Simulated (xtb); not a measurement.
Geometry relaxation of C3H10ClGeN (part 1 of 4)

System: C3H10ClGeN, SMILES C[N](C)[GeH]([CH3])[Cl].
Method: GFN2-xTB (xtb 6.7.1 later snapshot).

The geometry comes from this level: PBE0-D4/def2-TZVP.

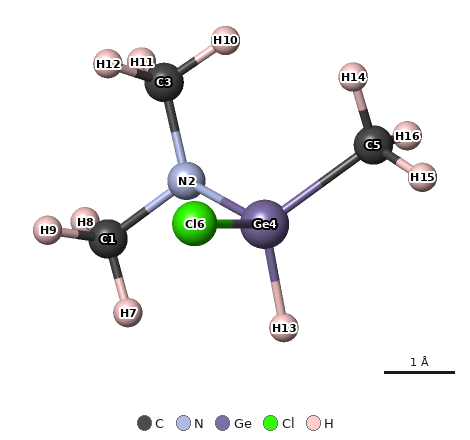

Figure 1. The structure as given in the input (ball-and-stick view, seen at a tilt; atoms are numbered from 1 in the order of the input). Sticks mark near contacts. Bond lengths as drawn: Cl–Ge 2.19 Å, C–Ge 1.94 Å, C–H 1.09 to 1.10 Å, C–N 1.44 to 1.45 Å, Ge–H 1.53 Å and Ge–N 1.82 Å.

Summary

| quantity | value |
| --- | --- |
| outcome | converged |
| electrons treated | 38 |
| total energy | −20.965202 hartree |
| dispersion energy | −0.011414 hartree |
| basis functions | 46 |
| HOMO | −9.67 eV |
| LUMO | −4.01 eV |
| dipole moment | 2.16 D |
| hardware | 1 thread of Arm Neoverse V2, 24 GiB of memory available, shared host |
| peak memory | 0.073 GiB |

The input (start.xyz)
```
16

C     -0.434800    -1.178800    -1.669200
N      0.012600    -0.653500    -0.399200
C      1.451900    -0.651800    -0.273000
Ge    -0.926700     0.729600     0.319500
C     -0.321200     1.130600     2.113400
Cl    -0.623100     2.554800    -0.852300
H     -1.526000    -1.181100    -1.719800
H     -0.094400    -2.214600    -1.785100
H     -0.056000    -0.604100    -2.527800
H      1.754400    -0.283800     0.709500
H      1.834700    -1.674300    -0.372700
H      1.949100    -0.034400    -1.036500
H     -2.417400     0.398600     0.168900
H      0.691000     1.533900     2.086200
H     -0.979300     1.878200     2.556700
H     -0.337800     0.227900     2.725600
```

Launched with:
```bash
xtb start.xyz --uhf 0 --opt vtight --gfn 2 | tee start.out
```

The program's output
```
* xtb version 6.7.1
   ID    Z sym.   atoms
    1    6 C      1, 3, 5
    2    7 N      2
    3   32 Ge     4
    4   17 Cl     6
    5    1 H      7-16

           -------------------------------------------------
          |                Calculation Setup                |
           -------------------------------------------------

          program call               : xtb start.xyz --uhf 0 --opt vtight --gfn 2
          coordinate file            : start.xyz
          omp threads                :                     1

           -------------------------------------------------
          |                 G F N 2 - x T B                 |
           -------------------------------------------------

      * Hamiltonian:
        H0-scaling (s, p, d)           1.850000    2.230000    2.230000
        zeta-weighting                 0.500000
      * Dispersion:
        s8                             2.700000
        a1                             0.520000
        a2                             5.000000
        s9                             5.000000
      * Repulsion:
        kExp                           1.500000    1.000000
        rExp                           1.000000
      * Coulomb:
        alpha                          2.000000
        third order                    shell-resolved
        anisotropic                    true
        a3                             3.000000
        a5                             4.000000
        cn-shift                       1.200000
        cn-exp                         4.000000
        max-rad                        5.000000

          ...................................................
          :                      SETUP                      :
          :.................................................:
          :  # basis functions                  46          :
          :  # atomic orbitals                  44          :
          :  # shells                           24          :
          :  # electrons                        38          :
          :  max. iterations                   250          :
          :  Hamiltonian                  GFN2-xTB          :
          :  restarted?                      false          :
          :  GBSA solvation                  false          :
          :  PC potential                    false          :
          :  electronic temp.          300.0000000     K    :
          :  accuracy                    1.0000000          :
          :  -> integral cutoff          0.2500000E+02      :
          :  -> integral neglect         0.1000000E-07      :
          :  -> SCF convergence          0.1000000E-05 Eh   :
          :  -> wf. convergence          0.1000000E-03 e    :
          :  Broyden damping             0.4000000          :
          :  net charge                          0          :
          :  unpaired electrons                  0          :
          ...................................................

 iter      E             dE          RMSdq      gap      omega  full diag
   1    -20.8664815 -0.208665E+02  0.431E+00    4.56       0.0  T
   2    -20.7450622  0.121419E+00  0.729E+00    7.39       1.0  T
   3    -21.1035042 -0.358442E+00  0.413E+00    6.51       1.0  T
   4    -21.1274480 -0.239437E-01  0.201E+00    6.07       1.0  T
   5    -21.1559245 -0.284765E-01  0.270E-01    5.80       1.0  T
   6    -21.1555782  0.346295E-03  0.267E-01    5.79       1.0  T
   7    -21.1559863 -0.408028E-03  0.525E-02    5.85       1.0  T
   8    -21.1560013 -0.150191E-04  0.274E-02    5.83       1.0  T
   9    -21.1560034 -0.215664E-05  0.191E-02    5.83       1.3  T
  10    -21.1560048 -0.138604E-05  0.810E-03    5.82       3.1  T
  11    -21.1560052 -0.394393E-06  0.377E-03    5.82       6.6  T
  12    -21.1560053 -0.575631E-07  0.159E-03    5.82      15.7  T
  13    -21.1560053 -0.410031E-08  0.962E-04    5.82      26.0  T
  14    -21.1560053 -0.323585E-08  0.544E-04    5.82      46.0  T

   *** convergence criteria satisfied after 14 iterations ***

         #    Occupation            Energy/Eh            Energy/eV
      -------------------------------------------------------------
         1        2.0000           -1.0340611             -28.1382
       ...           ...                  ...                  ...
        13        2.0000           -0.4604380             -12.5292
        14        2.0000           -0.4466546             -12.1541
        15        2.0000           -0.4446324             -12.0991
        16        2.0000           -0.4373569             -11.9011
        17        2.0000           -0.4156970             -11.3117
        18        2.0000           -0.4120396             -11.2122
        19        2.0000           -0.3586751              -9.7600 (HOMO)
        20                         -0.1448037              -3.9403 (LUMO)
        21                         -0.0948278              -2.5804
        22                         -0.0808246              -2.1993
        23                         -0.0375308              -1.0213
        24                          0.0420570               1.1444
       ...                                ...                  ...
        44                          1.1870320              32.3008
      -------------------------------------------------------------
                  HL-Gap            0.2138714 Eh            5.8197 eV
             Fermi-level           -0.2517394 Eh           -6.8502 eV

 SCC (total)                   0 d,  0 h,  0 min,  0.009 sec
 SCC setup                      ...        0 min,  0.000 sec (  0.852%)
 Dispersion                     ...        0 min,  0.000 sec (  0.689%)
 classical contributions        ...        0 min,  0.000 sec (  0.119%)
 integral evaluation            ...        0 min,  0.001 sec ( 12.400%)
 iterations                     ...        0 min,  0.006 sec ( 60.559%)
 molecular gradient             ...        0 min,  0.002 sec ( 24.495%)
 printout                       ...        0 min,  0.000 sec (  0.737%)

         :::::::::::::::::::::::::::::::::::::::::::::::::::::
         ::                     SUMMARY                     ::
         :::::::::::::::::::::::::::::::::::::::::::::::::::::
         :: total energy             -20.963331159953 Eh    ::
         :: gradient norm              0.027359911719 Eh/a0 ::
         :: HOMO-LUMO gap              5.819737310828 eV    ::
         ::.................................................::
         :: SCC energy               -21.155951583511 Eh    ::
         :: -> isotropic ES            0.007729434330 Eh    ::
         :: -> anisotropic ES          0.004355945597 Eh    ::
         :: -> anisotropic XC          0.011063537889 Eh    ::
         :: -> dispersion             -0.011483768123 Eh    ::
         :: repulsion energy           0.192620423558 Eh    ::
         :: add. restraining           0.000000000000 Eh    ::
         :: total charge              -0.000000000000 e     ::
         :::::::::::::::::::::::::::::::::::::::::::::::::::::

      -----------------------------------------------------------
     |                   =====================                   |
     |                        A N C O P T                        |
     |                   =====================                   |
     |               Approximate Normal Coordinate               |
     |                Rational Function Optimizer                |
      -----------------------------------------------------------

          ...................................................
          :                      SETUP                      :
          :.................................................:
          :   optimization level         verytight          :
          :   max. optcycles                   320          :
          :   ANC micro-cycles                  20          :
          :   degrees of freedom                42          :
          :.................................................:
          :   RF solver                   davidson          :
          :   write xtbopt.log                true          :
          :   linear?                        false          :
          :   energy convergence         0.1000000E-06 Eh   :
          :   grad. convergence          0.2000000E-03 Eh/α :
          :   maximum RF displ.          1.0000000          :
          :   Hlow (freq-cutoff)         0.1000000E-01      :
          :   Hmax (freq-cutoff)         5.0000000          :
          :   S6 in model hess.         20.0000000          :
          ...................................................

generating ANC from exact Hessian ...
Using Lindh-Hessian (1995)
 Shifting diagonal of input Hessian by    9.4015200392487848E-003
 Lowest  eigenvalues of input Hessian
    0.000000    0.000000    0.000000    0.000000    0.000000    0.000000
    0.010000    0.012338    0.012406    0.012749    0.013173    0.016318
    0.018005    0.019204    0.019927    0.025567    0.028540    0.031178
 Highest eigenvalues
    1.087285    1.101940    1.104291    1.139827    1.363910    1.475416

........................................................................
.............................. CYCLE    1 ..............................
........................................................................

 iter      E             dE          RMSdq      gap      omega  full diag
   1    -21.1560053 -0.211560E+02  0.301E-04    5.82       0.0  T
   2    -21.1560053 -0.429878E-10  0.221E-04    5.82     113.2  T
   3    -21.1560053 -0.395843E-10  0.210E-04    5.82     119.1  T
     SCC iter.                  ...        0 min,  0.001 sec
     gradient                   ...        0 min,  0.002 sec
 * total energy  :   -20.9633312 Eh     change       -0.1205571E-08 Eh
   gradient norm :     0.0273605 Eh/α   predicted     0.0000000E+00 (-100.00%)
   displ. norm   :     0.1951304 α      lambda       -0.2771706E-02
   maximum displ.:     0.1255653 α      in ANC's #10, #4, #26, ...

........................................................................
.............................. CYCLE    2 ..............................
........................................................................

 iter      E             dE          RMSdq      gap      omega  full diag
   1    -21.1586527 -0.211587E+02  0.527E-01    5.85       0.0  T
   2    -21.1588150 -0.162226E-03  0.275E-01    5.80       1.0  T
   3    -21.1588036  0.113879E-04  0.140E-01    5.77       1.0  T
   4    -21.1586432  0.160387E-03  0.113E-01    5.79       1.0  T
   5    -21.1588313 -0.188141E-03  0.223E-02    5.77       1.1  T
   6    -21.1588319 -0.567927E-06  0.856E-03    5.77       2.9  T
   7    -21.1588320 -0.991198E-07  0.777E-03    5.77       3.2  T
   8    -21.1588323 -0.337241E-06  0.305E-03    5.77       8.2  T
   9    -21.1588324 -0.504467E-07  0.104E-03    5.77      24.0  T
  10    -21.1588324 -0.589258E-08  0.500E-04    5.77      50.0  T
  11    -21.1588324 -0.658051E-09  0.135E-04    5.77     184.9  T
     SCC iter.                  ...        0 min,  0.004 sec
     gradient                   ...        0 min,  0.002 sec
 * total energy  :   -20.9649119 Eh     change       -0.1580699E-02 Eh
   gradient norm :     0.0087807 Eh/α   predicted    -0.1438618E-02 (  -8.99%)
   displ. norm   :     0.0958707 α      lambda       -0.2849511E-03
   maximum displ.:     0.0549943 α      in ANC's #4, #5, #10, ...

........................................................................
.............................. CYCLE    3 ..............................
........................................................................

 iter      E             dE          RMSdq      gap      omega  full diag
   1    -21.1594852 -0.211595E+02  0.156E-01    5.77       0.0  T
   2    -21.1594863 -0.114922E-05  0.881E-02    5.76       1.0  T
   3    -21.1594417  0.445850E-04  0.840E-02    5.75       1.0  T
   4    -21.1594901 -0.483856E-04  0.134E-02    5.76       1.9  T
   5    -21.1594913 -0.120939E-05  0.768E-03    5.76       3.3  T
   6    -21.1594917 -0.373938E-06  0.367E-03    5.76       6.8  T
   7    -21.1594917 -0.326417E-07  0.247E-03    5.76      10.1  T
   8    -21.1594918 -0.353265E-07  0.844E-04    5.76      29.6  T
   9    -21.1594918 -0.162643E-08  0.362E-04    5.76      69.1  T
     SCC iter.                  ...        0 min,  0.003 sec
     gradient                   ...        0 min,  0.002 sec
 * total energy  :   -20.9650820 Eh     change       -0.1700967E-03 Eh
   gradient norm :     0.0030464 Eh/α   predicted    -0.1437852E-03 ( -15.47%)
   displ. norm   :     0.0698459 α      lambda       -0.7502172E-04
   maximum displ.:     0.0408728 α      in ANC's #5, #4, #6, ...

........................................................................
.............................. CYCLE    4 ..............................
........................................................................
```

Cost: the xtb run behind this (16 atoms in its input) took 0.14 s of wall time on one thread of Arm Neoverse V2. The machine was shared with other jobs, which can slow a run.
